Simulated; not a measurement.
## Geometry relaxation, with input and output: TaHBrCl2F3 (part 1 of 2)

- system: TaHBrCl2F3
- method: RKS PBE/def2-SVP

The input holds or restrains some coordinates. It belongs to a series of runs on one base structure; here: pulled along the bonds that form and break, towards end B. Figures and captions count atoms from 1; the log counts them from 0 in places.

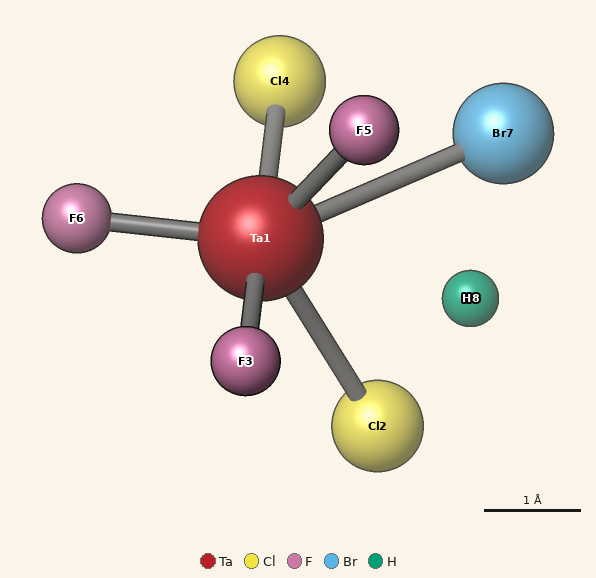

The starting structure (ball-and-stick view, seen at a tilt; atoms are numbered from 1 in the order of the input). Sticks mark near contacts.

Summary

```tsv
quantity	value
outcome	converged under the restraints of the input
total energy	−104769.1295 eV
mean-field energy	−104769.1295 eV
largest force (length of the vector) at the end, held atoms and coordinates included	0.900 eV/Å
hardware	4 threads of Arm Neoverse V1, 24 GiB of memory available, shared host
wall time	50 s (CPU time 3.1 min)
peak memory	0.25 GiB
```

Input file
```yaml
crystal:
  periodic: [false, false, false]
  atoms:
    - { symbol: Ta, position_ang: [0.0, 0.0, 0.0] }
    - { symbol: Cl, position_ang: [2.82, 0.0, 0.0] }
    - { symbol: F, position_ang: [0.0, 0.0, 1.93] }
    - { symbol: Cl, position_ang: [0.0, 0.0, -2.47] }
    - { symbol: F, position_ang: [-0.965, 1.6714, 0.0] }
    - { symbol: F, position_ang: [-0.965, -1.6714, 0.0] }
    - { symbol: Br, position_ang: [0.9302, 2.2237, -1.7007] }
    - { symbol: H, position_ang: [2.3056, 1.2442, -0.9516] }
basis:
  gaussian: { orbitals: def2-SVP }
hamiltonian:
  xc: pbe
relax:
  f_tol: 0.15
  max_steps: 25
  restrain:
    - { distance: [0, 6], at: 2.65, k: 30.0 }
    - { distance: [7, 1], at: 1.37, k: 30.0 }
    - { distance: [0, 1], at: 3.67, k: 30.0 }
    - { distance: [7, 6], at: 2.75, k: 30.0 }
output:
  orbitals: {}
```

Command:
```bash
dft run input.yaml --threads 4 --pin off --max-ram 5120MiB --backend cpu --events-out ev --progress --plain --runs-dir out
```

Output
```
The last accepted step is kept in [file] (removed where the run ends without a failure and the disk answers)
Engine: dft, aarch64-unknown-linux-gnu
Functional definition: PBE
  parameter kappa = 0.804
  parameter beta = 0.06672455060314922
  exchange = pbe_x(kappa = kappa, mu = beta*pi^2/3)
  correlation = pbe_c(beta = beta)
1541 factors; their error is unknown
mean field evaluation 1: about -104756.2091 eV, gradient 6.7e1 eV
mean field evaluation 2: about -104472.6094 eV, gradient 3.4e2 eV
mean field evaluation 4: about -104740.6802 eV, gradient 8.3e1 eV
mean field evaluation 8: about -104765.6745 eV, gradient 5.0e-2 eV
mean field evaluation 16: about -104747.3971 eV, gradient 5.8e1 eV
mean field evaluation 32: about -104753.9832 eV, gradient 2.6e1 eV
mean field -104765.55124926 eV, -3850.0629957693 hartree, gradient 1.4e-5 eV, S^2 0.000000; 3 other end points of the search recorded, 0 dependent functions left out
the calculation of the forces begins
reference -104765.55131058 eV, -3850.0629980226 hartree; 55, 55 occupied and 92, 92 virtual orbitals, 1541 factors
relax step   1: F+E_penalty+E_count = -104765.55124926 eV  Δ(F+E_penalty+E_count) = +0.000e0 eV  max|allowed force component| = 4.397e0 eV/Å  E_restraint = 25.57715505 eV  max|allowed force component, restraints' pulls added| = 2.265e1 eV/Å  Δτ_max = 0.0000 Å  (142 SCF iters, accepted)
  distance Ta 0 - Br 6 = 2.9500 Å
  distance H 7 - Cl 1 = 1.6487 Å
  distance Ta 0 - Cl 1 = 2.8200 Å
  distance H 7 - Br 6 = 1.8472 Å
these checks for a lower state are left out or cut short: starts, cluster_reference, orbital_swaps, neighbouring_geometries, increment
1541 factors; their error is unknown
mean field -104765.35425609 eV, -3850.0557564035 hartree, gradient 1.4e-5 eV, S^2 0.000000; 0 other end points of the search recorded, 0 dependent functions left out
[... from here on the field's lines of each further geometry are left out, up to the last ...]
relax step   2: F+E_penalty+E_count = -104765.35425609 eV  Δ(F+E_penalty+E_count) = +1.970e-1 eV  max|allowed force component| = 3.481e0 eV/Å  E_restraint = 11.13987991 eV  max|allowed force component, restraints' pulls added| = 1.473e1 eV/Å  Δτ_max = 0.1949 Å  (61 SCF iters, accepted)
relax step   3: F+E_penalty+E_count = -104765.31112594 eV  Δ(F+E_penalty+E_count) = +4.313e-2 eV  max|allowed force component| = 3.622e0 eV/Å  E_restraint = 3.21270008 eV  max|allowed force component, restraints' pulls added| = 8.124e0 eV/Å  Δτ_max = 0.1949 Å  (50 SCF iters, accepted)
relax step   4: F+E_penalty+E_count = -104766.37245073 eV  Δ(F+E_penalty+E_count) = -1.061e0 eV  max|allowed force component| = 2.725e0 eV/Å  E_restraint = 0.41455471 eV  max|allowed force component, restraints' pulls added| = 2.788e0 eV/Å  Δτ_max = 0.1947 Å  (58 SCF iters, accepted)
relax step   5: F+E_penalty+E_count = -104767.43076967 eV  Δ(F+E_penalty+E_count) = -1.058e0 eV  max|allowed force component| = 1.497e0 eV/Å  E_restraint = 0.05192326 eV  max|allowed force component, restraints' pulls added| = 1.497e0 eV/Å  Δτ_max = 0.1949 Å  (44 SCF iters, accepted)
relax step   6: F+E_penalty+E_count = -104768.03099403 eV  Δ(F+E_penalty+E_count) = -6.002e-1 eV  max|allowed force component| = 9.167e-1 eV/Å  E_restraint = 0.02268283 eV  max|allowed force component, restraints' pulls added| = 9.167e-1 eV/Å  Δτ_max = 0.1950 Å  (38 SCF iters, accepted)
relax step   7: F+E_penalty+E_count = -104768.57759202 eV  Δ(F+E_penalty+E_count) = -5.466e-1 eV  max|allowed force component| = 7.567e-1 eV/Å  E_restraint = 0.02409385 eV  max|allowed force component, restraints' pulls added| = 5.963e-1 eV/Å  Δτ_max = 0.1997 Å  (38 SCF iters, accepted)
relax step   8: F+E_penalty+E_count = -104768.88718172 eV  Δ(F+E_penalty+E_count) = -3.096e-1 eV  max|allowed force component| = 8.502e-1 eV/Å  E_restraint = 0.02266517 eV  max|allowed force component, restraints' pulls added| = 4.163e-1 eV/Å  Δτ_max = 0.1995 Å  (37 SCF iters, accepted)
relax step   9: F+E_penalty+E_count = -104769.05796362 eV  Δ(F+E_penalty+E_count) = -1.708e-1 eV  max|allowed force component| = 8.401e-1 eV/Å  E_restraint = 0.02486811 eV  max|allowed force component, restraints' pulls added| = 1.900e-1 eV/Å  Δτ_max = 0.1997 Å  (37 SCF iters, accepted)
relax step  10: F+E_penalty+E_count = -104769.10519607 eV  Δ(F+E_penalty+E_count) = -4.723e-2 eV  max|allowed force component| = 7.226e-1 eV/Å  E_restraint = 0.03565708 eV  max|allowed force component, restraints' pulls added| = 4.859e-1 eV/Å  Δτ_max = 0.0719 Å  (32 SCF iters, accepted)
relax step  11: F+E_penalty+E_count = -104769.11652491 eV  Δ(F+E_penalty+E_count) = -1.133e-2 eV  max|allowed force component| = 7.331e-1 eV/Å  E_restraint = 0.03843535 eV  max|allowed force component, restraints' pulls added| = 6.085e-1 eV/Å  Δτ_max = 0.0296 Å  (31 SCF iters, accepted)
relax step  12: F+E_penalty+E_count = -104769.12897319 eV  Δ(F+E_penalty+E_count) = -1.245e-2 eV  max|allowed force component| = 7.474e-1 eV/Å  E_restraint = 0.04189829 eV  max|allowed force component, restraints' pulls added| = 7.111e-1 eV/Å  Δτ_max = 0.0548 Å  (32 SCF iters, accepted)
relax step  13: F+E_penalty+E_count = -104769.04114324 eV  Δ(F+E_penalty+E_count) = +8.783e-2 eV  max|allowed force component| = 1.985e0 eV/Å  E_restraint = 0.02022217 eV  max|allowed force component, restraints' pulls added| = 2.748e0 eV/Å  Δτ_max = 0.1938 Å  (37 SCF iters, rejected (line search))
relax step  14: F+E_penalty+E_count = -104769.12438071 eV  Δ(F+E_penalty+E_count) = +4.592e-3 eV  max|allowed force component| = 9.755e-1 eV/Å  E_restraint = 0.02231444 eV  max|allowed force component, restraints' pulls added| = 2.376e-1 eV/Å  Δτ_max = 0.0941 Å  (31 SCF iters, accepted)
the calculation of the forces begins
reference -104769.12946789 eV, -3850.1944928785 hartree; 55, 55 occupied and 92, 92 virtual orbitals, 1541 factors
relax step  15: F+E_penalty+E_count = -104769.12940509 eV  Δ(F+E_penalty+E_count) = -5.024e-3 eV  max|allowed force component| = 8.826e-1 eV/Å  E_restraint = 0.02575997 eV  max|allowed force component, restraints' pulls added| = 1.320e-2 eV/Å  Δτ_max = 0.0286 Å  (32 SCF iters, accepted)
  distance Ta 0 - Br 6 = 2.6214 Å
  distance H 7 - Cl 1 = 1.3401 Å
  distance Ta 0 - Cl 1 = 3.6701 Å
  distance H 7 - Br 6 = 2.7487 Å
1541 factors; their error is unknown
mean field evaluation 160: about -104767.0877 eV, gradient 3.4e1 eV
```

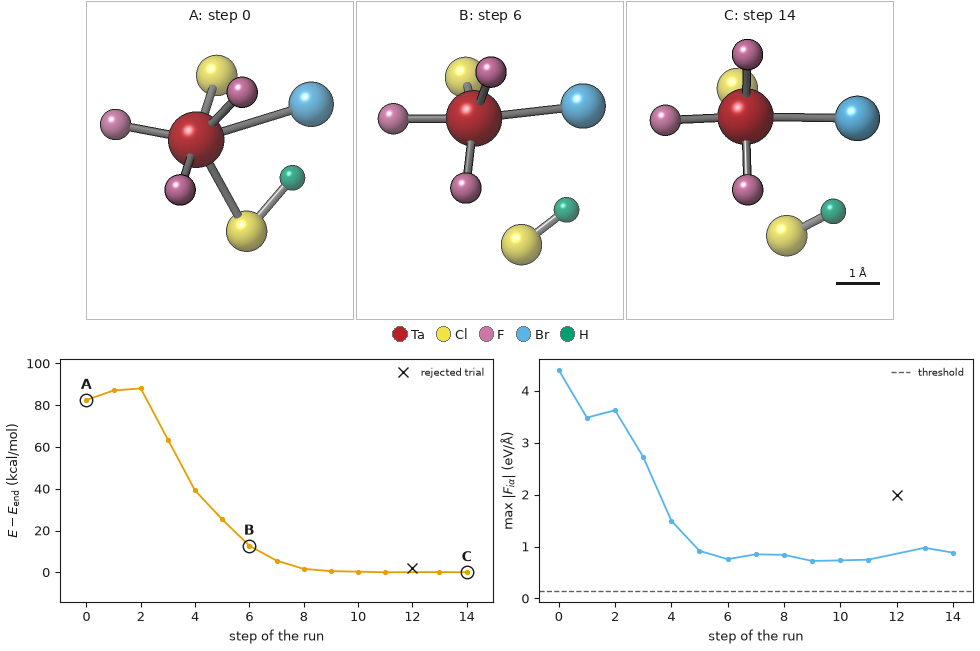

Frames of the restrained relaxation (ball-and-stick view, seen at a tilt) above the curves, on which the letters mark them (the first geometry is step 0 here and step 1 in the log).

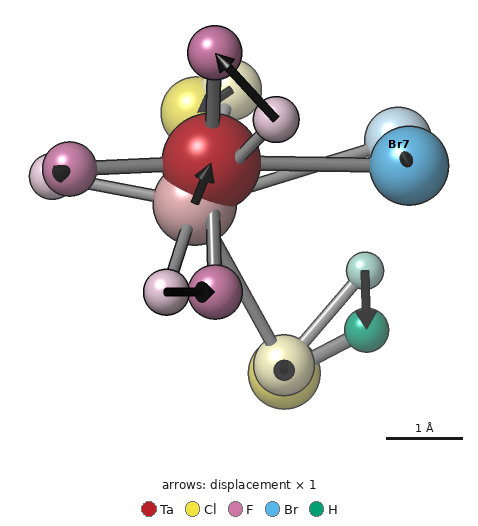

Start (faint) and end (solid) with the displacements as black arrows, at true length (ball-and-stick view, seen at a tilt). The two geometries are laid on each other by the best rigid fit. F5 moves most after the best rigid fit: 1.21 Å. Largest moves by element: F 1.21 Å, Br 0.98 Å, H 0.80 Å, Cl 0.67 Å, Ta 0.60 Å. Among the contacts that change: Ta1–Cl2 2.820 → 3.670 Å, Ta1–Br7 2.950 → 2.621 Å, Cl2–H8 1.649 → 1.340 Å, Ta1–Cl4 2.470 → 2.296 Å. Bonds break: Ta1–Cl2 (2.82 → 3.67 Å). Among the angles that change: F3–Ta1–Cl4 180.0° → 130.2°, Cl4–Ta1–Br7 54.8° → 93.6°, F3–Ta1–Br7 125.2° → 88.2°. After 14 geometry steps the energy has fallen by 82.5 kcal/mol. The largest force component goes from 4.4 to 0.88 eV/Å. The line search rejected the trial step at point 12 (counted from 0) and went back. (Atoms are counted from 1 in the order of the input.)

```
mean field -104769.12940509 eV, -3850.1944905704 hartree, gradient 1.1e-5 eV, S^2 0.000000; 1 other end points of the search recorded, 0 dependent functions left out
the calculation of the forces begins
reference -104769.12946789 eV, -3850.1944928785 hartree; 55, 55 occupied and 92, 92 virtual orbitals, 1541 factors
Total energy: -104769.12946789 eV, -3850.1944928785 hartree
Atom 0 at    -0.377067     0.376505    -0.284006 Å, force     0.399908     0.739119    -0.175644 eV/Å
Atom 1 at     3.220155    -0.331759    -0.450722 Å, force    -0.139616     0.882635    -0.109275 eV/Å
Atom 2 at     0.582446     0.332915     1.322096 Å, force    -0.007872     0.002131    -0.013200 eV/Å
Atom 3 at     0.111780    -0.550945    -2.326289 Å, force    -0.000172     0.000214     0.002092 eV/Å
Atom 4 at    -2.024094     1.238336    -0.288549 Å, force     0.003248     0.001293    -0.000203 eV/Å
Atom 5 at    -1.209856    -1.217942     0.286055 Å, force    -0.006139    -0.000484     0.002797 eV/Å
Atom 6 at     0.821796     2.640261    -0.840606 Å, force    -0.363836    -0.766687     0.188988 eV/Å
Atom 7 at     3.000639     0.980529    -0.610278 Å, force     0.114479    -0.858221     0.104444 eV/Å
Dipole moment:     0.000162     0.027173    -0.101293 e Å
```

Trajectory as extended XYZ (Å, eV, eV/Å), 15 frames, from step=1 to step=15
```
8
Properties=species:S:1:pos:R:3:forces:R:3 step=1 energy=-104765.55125
Ta    0.0000    0.0000    0.0000    0.0075   1.6285  -1.4728
Cl    2.8200    0.0000    0.0000   -1.8547   0.2144  -0.1542
F     0.0000    0.0000    1.9300    0.2518  -0.0012  -1.1705
Cl    0.0000    0.0000   -2.4700   -1.7955  -4.3975   0.4198
F    -0.9650    1.6714    0.0000   -0.4376  -2.4729   1.0696
F    -0.9650   -1.6714    0.0000    0.8255   1.5469  -0.0370
Br    0.9302    2.2237   -1.7007    3.6965   3.1119   1.7273
H     2.3056    1.2442   -0.9516   -0.6936   0.3699  -0.3822
8
Properties=species:S:1:pos:R:3:forces:R:3 step=2 energy=-104765.35426
Ta   -0.1318    0.0631   -0.0546    1.1297  -0.2174  -0.1523
Cl    2.9785    0.0206   -0.0156   -1.5766   0.9678  -0.7928
F     0.0013    0.0012    1.9071    0.3296   0.0770  -1.9124
Cl   -0.0210   -0.0462   -2.4686   -1.4323  -3.4814   0.4182
F    -0.9888    1.6711    0.0120   -2.1769  -0.3181   1.1101
F    -0.9614   -1.6589   -0.0012    0.4556   0.9954  -0.1492
Br    0.8067    2.2837   -1.7036    3.1366   2.5326   1.0170
H     2.4423    1.1334   -0.8678    0.1344  -0.5559   0.4615
```
